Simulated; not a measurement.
# BeSi3: candidate structures

Which of 2 starting structures gives the lowest energy for BeSi3? Each is relaxed alike.

Method: DFT PBE, scalar-relativistic, plane waves, PAW.

### Step 1. The structure to begin with

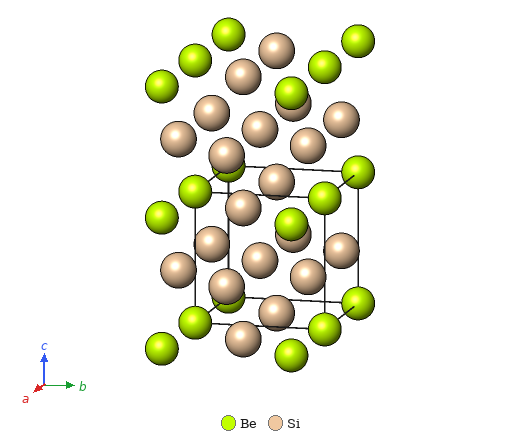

Start, viewed slightly off an axis; beryllium green, silicon light orange. 2×1×2 cells are drawn. Atoms on the faces are drawn again on the opposite ones.

Coordinates:

```cif
data_structure
_symmetry_space_group_name_H-M 'Pm-3m'
_symmetry_Int_Tables_number 221
_cell_length_a 3.7101
_cell_length_b 3.7101
_cell_length_c 3.7101
_cell_angle_alpha 90.000
_cell_angle_beta 90.000
_cell_angle_gamma 90.000
_cell_volume 51.07
loop_
_atom_site_label
_atom_site_type_symbol
_atom_site_symmetry_multiplicity
_atom_site_Wyckoff_symbol
_atom_site_fract_x
_atom_site_fract_y
_atom_site_fract_z
_atom_site_occupancy
Be1 Be 1 a 0.00000 0.00000 0.00000 1
Si1 Si 3 c 0.00000 0.50000 0.50000 1
```

This is candidate A: Cu3Au (L1_2) type (Pm-3m, No. 221).

### Step 2. A first look at the start (candidate A)

Input file input.yaml:

```yaml
crystal:
  lattice:
    - [3.7101269569, 0.0, 0.0]
    - [0.0, 3.7101269569, 0.0]
    - [0.0, 0.0, 3.7101269569]
  atoms:
    - { symbol: Be, position: [0.0, 0.0, 0.0] }
    - { symbol: Si, position: [0.0, 0.5, 0.5] }
    - { symbol: Si, position: [0.5, 0.0, 0.5] }
    - { symbol: Si, position: [0.5, 0.5, 0.0] }
basis:
  ecutwfc: 420
kpoints:
  mp_grid: { grid: [6, 6, 6] }
hamiltonian:
  xc: pbe
scf:
  occupations: { method: gaussian, width: 0.1 }
  lower_state_search: "off"
output:
  forces: true
  stress: true
  eigenvalues: true
```

Run with:

```sh
$ dft run input.yaml --threads 1 --pin off --max-ram 2560MiB --backend cpu --events-out ev --progress --plain --runs-dir out
```

What it wrote, shortened:

```text
[...]
SCF converged after 6 iterations
Free energy (F): -1998.211975 eV
[...]
E sigma→0 (E₀):  -1998.210159 eV
Entropy (-TS):   -0.003632 eV (-0.908 meV/atom)
Fermi energy:    10.503622 eV
[...]
--- Forces (eV/Å), atoms counted from 1 ---
  atom   1  Be    -0.00000000     0.00000000    -0.00000000
  atom   2  Si     0.00000000     0.00000000     0.00000000
  atom   3  Si    -0.00000000    -0.00000000     0.00000000
  atom   4  Si    -0.00000000    -0.00000000    -0.00000000
[...]
--- Stress (GPa, compression-positive) ---
        0.335183      -0.000000       0.000000
        0.000000       0.335183       0.000000
        0.000000       0.000000       0.335183
  P = ⅓ Tr σ = 0.3352 GPa (3.352 kbar)
--- Band table (eV; the first three rows and the last of 20) ---
  k-point 0: bands = ["-3.8672", "5.5329", "5.5329", "5.5329", "6.7692", "6.7692", "8.8740", "14.7298", "14.7298", "14.7298", "15.1877"]
[...]
```

Run time: 0.54 s. Hardware: 1 thread of Intel Xeon 6975P-C (Granite Rapids), shared host; peak memory 0.32 GiB.

The probe gives pressure 0.3 GPa, largest force 0.00 eV/Å, gap on this mesh none (metal). The gap decides the next run's mesh: 12×12×12 points.

### Step 3. Relaxing cell and atoms (candidate A)

input.yaml: that of step 2 with these lines changed.

```diff
@@ -13,3 +13,3 @@
 kpoints:
-  mp_grid: { grid: [6, 6, 6] }
+  mp_grid: { grid: [12, 12, 12] }
 hamiltonian:
@@ -18,3 +18,2 @@
   occupations: { method: gaussian, width: 0.1 }
-  lower_state_search: "off"
 output:
@@ -23 +22,6 @@
   eigenvalues: true
+relax:
+  adjacent_minimum: "off"
+  f_tol: 0.01
+  max_steps: 80
+  cell: { stress_tol: 0.05 }
```

Run with:

```sh
$ dft run input.yaml --threads 1 --pin off --max-ram 2560MiB --backend cpu --events-out ev --progress --plain --runs-dir out
```

What it wrote, shortened:

```text
Warning: RAYON_NUM_THREADS=1 ignored (pool sized by the plan → 1); use --threads N
[...]
Pseudopotentials: kind: paw
Pseudopotential: Be, paw, valence charge 2, recommended cutoff 420 eV (normal), Be.paw
Pseudopotential: Si, paw, valence charge 4, recommended cutoff 420 eV (normal), Si.paw
Functional definition: PBE
[...]
Crystal: 4 atoms, lattice volume = 51.070 Å³
[...]
  cell:  # Å, volume = 51.1648 Å³
    - [3.7124203855500757, -7.021619588911796e-36, 1.4043239177823593e-35]
    - [-1.905868174133202e-35, 3.7124203855500757, 0.0]
    - [1.8055593228630336e-35, 0.0, 3.7124203855500757]
  atoms:
    - { symbol: Be, position: [2.69013185190891e-35, -9.597957863591933e-36, -6.759125256045237e-37] }
    - { symbol: Si, position: [-2.0682923283520162e-35, 0.5, 0.5] }
    - { symbol: Si, position: [0.5, 1.0409052894320015e-35, 0.5] }
    - { symbol: Si, position: [0.5, 0.5, 9.462775358469723e-37] }
```

It took 7 s on 1 thread of Intel Xeon 6975P-C (Granite Rapids), shared host; peak memory 0.39 GiB.

The steps of the relaxation:

| step | energy from step 1 (eV/cell) | largest force component (eV/Å) | pressure (GPa) | volume (Å³) |
| --- | --- | --- | --- | --- |
| 1 | 0.0000 | 0.0000 | 0.17 | 51.07 |
| 2 | 0.0000 | 0.0000 | 0.06 | 51.13 |
| 3 | 0.0000 | 0.0000 | 0.00 | 51.16 |
| 4 | -0.0001 | 0.0000 | 0.00 | 51.16 |

Step 1 is the start. Step 4 repeats the geometry before it on a plane-wave basis chosen anew for that cell, so its energy need not be comparable with the rows above.

|  | before | after | change |
| --- | --- | --- | --- |
| a (Å) | 3.710 | 3.712 | +0.1 % |
| b (Å) | 3.710 | 3.712 | +0.1 % |
| c (Å) | 3.710 | 3.712 | +0.1 % |
| volume (Å³/atom) | 12.77 | 12.79 | +0.2 % |
| shortest distance (Å) | 2.623 | 2.625 | +0.1 % |
| space group (0.01 Å) | Pm-3m | Pm-3m | same |

Forces and stress were held to the start's 48 operations: a distortion of lower symmetry was not tested.

### Step 4. Reference for the rattle test (candidate A)

Input file input.yaml:

```yaml
crystal:
  lattice:
    - [0.0, 3.7124203856, 0.0]
    - [0.0, 0.0, 3.7124203856]
    - [7.4248407711, 0.0, 0.0]
  atoms:
    - { symbol: Be, position: [0.0, 1.0, 0.0] }
    - { symbol: Be, position: [1.0, 0.0, 0.5] }
    - { symbol: Si, position: [0.5, 0.5, 0.5] }
    - { symbol: Si, position: [0.5, 0.5, 1.0] }
    - { symbol: Si, position: [0.0, 0.5, 0.25] }
    - { symbol: Si, position: [0.0, 0.5, 0.75] }
    - { symbol: Si, position: [0.5, 0.0, 0.25] }
    - { symbol: Si, position: [0.5, 0.0, 0.75] }
basis:
  ecutwfc: 420
kpoints:
  mp_grid: { grid: [6, 6, 4] }
hamiltonian:
  xc: pbe
scf:
  occupations: { method: gaussian, width: 0.1 }
output:
  forces: true
  stress: true
  eigenvalues: true
```

Run with:

```sh
$ dft run input.yaml --threads 1 --pin off --max-ram 2560MiB --backend cpu --events-out ev --progress --plain --runs-dir out
```

What it wrote, shortened:

```text
[...]
SCF converged after 6 iterations
Free energy (F): -3996.399911 eV
[...]
E sigma→0 (E₀):  -3996.392250 eV
Entropy (-TS):   -0.015322 eV (-1.915 meV/atom)
Fermi energy:    10.556084 eV
[...]
--- Forces (eV/Å), atoms counted from 1 ---
  atom   1  Be     0.00000000    -0.00000000    -0.00000000
  atom   2  Be     0.00000000    -0.00000000     0.00000000
  atom   3  Si     0.00000000     0.00000000    -0.00000000
[...]
  atom   6  Si     0.00000000     0.00000000     0.00000000
  atom   7  Si     0.00000000    -0.00000000     0.00000000
  atom   8  Si     0.00000000    -0.00000000     0.00000000
[...]
--- Stress (GPa, compression-positive) ---
        5.183296       0.000000       0.000000
        0.000000      -2.526492       0.000000
        0.000000       0.000000      -2.526492
  P = ⅓ Tr σ = 0.0434 GPa (0.434 kbar)
--- Band table (eV; the first three rows and the last of 30) ---
[... band rows left out ...]
[...]
```

Run time: 2.2 s. Hardware: 1 thread of Intel Xeon 6975P-C (Granite Rapids), shared host; peak memory 0.4 GiB.

The cell is 2 times the relaxed one, so that distortions of longer period can show.

[end of part 1 of 3]
